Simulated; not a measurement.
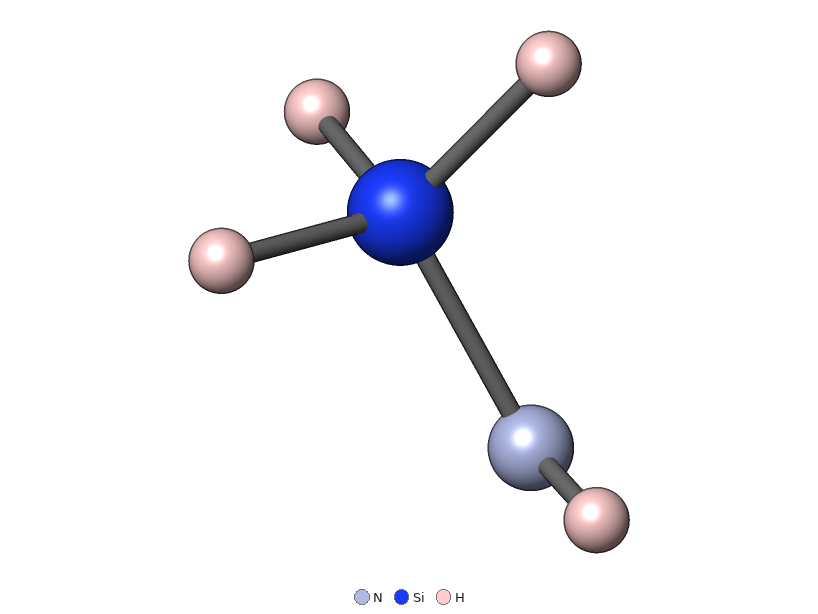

Charge 0, doublet. Harmonic vibrations computed with UKS PBE0-D4/def2-TZVP at a stationary point of the same level.

Is this a minimum or a saddle point?

Answer. A minimum: no imaginary frequency, and the lowest mode lies at 42 cm⁻¹.

How many vibrational modes are there, and where do they lie?

Answer. 12 modes: 42, 554, 622, 765, 887, 909, 948, 955, 2194, 2196, 2255, 3479 cm⁻¹.

Time and hardware: the PBE0-D4/def2-TZVP vibrational analysis behind this (6 atoms in its input) took 5.5 s of wall time on 8 threads of AMD EPYC 9R45. The host was shared, so the time is rough. The program was a development build.
